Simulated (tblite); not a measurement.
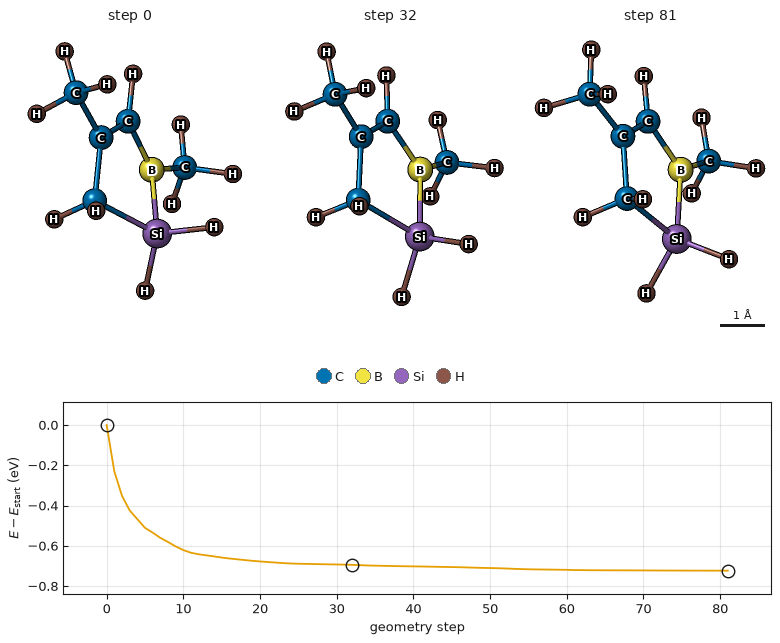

Frames of a relaxation of C5H11BSi, marked on the history of the run. The picture is a ball-and-stick view, seen from a free direction.

All numbers below come from GFN2-xTB geometry optimisation, gas phase in tblite 0.8.0. 

Describe the path.

Answer. The atom that moves furthest after the best rigid fit is an H atom (0.74 Å). By element the largest moves are H 0.74 Å, C 0.33 Å, B 0.21 Å, Si 0.18 Å. Some distances before and after: C–Si 1.865 → 1.925 Å, C–C 1.293 → 1.349 Å, C–C 1.536 → 1.494 Å, C–H 1.126 → 1.091 Å. Among the angles between lasting bonds that change: B–Si–H 106.1° → 121.0°, H–Si–H 115.7° → 104.8°, B–Si–H 111.6° → 122.0°. Among other motions, torsion angles change about C–C by about 30°, C–Si by about 25°, C–C by about 20°. After 81 geometry steps the energy has fallen by 0.723 eV. From step 0 to 32: an H atom moves most (0.48 Å), energy −0.694 eV. From step 32 to 81: an H atom moves most (0.58 Å), energy −0.029 eV.

```csv
step,"E − E(0), eV"
0,0.0000
1,-0.2300
2,-0.3513
3,-0.4238
4,-0.4673
5,-0.5105
6,-0.5343
7,-0.5602
8,-0.5808
9,-0.6026
10,-0.6210
14,-0.6524
17,-0.6667
21,-0.6802
25,-0.6887
29,-0.6918
32,-0.6943
36,-0.6990
40,-0.7019
44,-0.7046
47,-0.7071
51,-0.7110
55,-0.7163
59,-0.7185
62,-0.7205
66,-0.7215
70,-0.7220
74,-0.7226
77,-0.7229
81,-0.7232
```

Timing: the GFN2-xTB geometry optimisation behind this (18 atoms in its input) took 0.45 s (wall time) on one thread of Arm Neoverse V2, with a peak memory of 0.18 GiB. The host was shared with other jobs, which can slow a run.
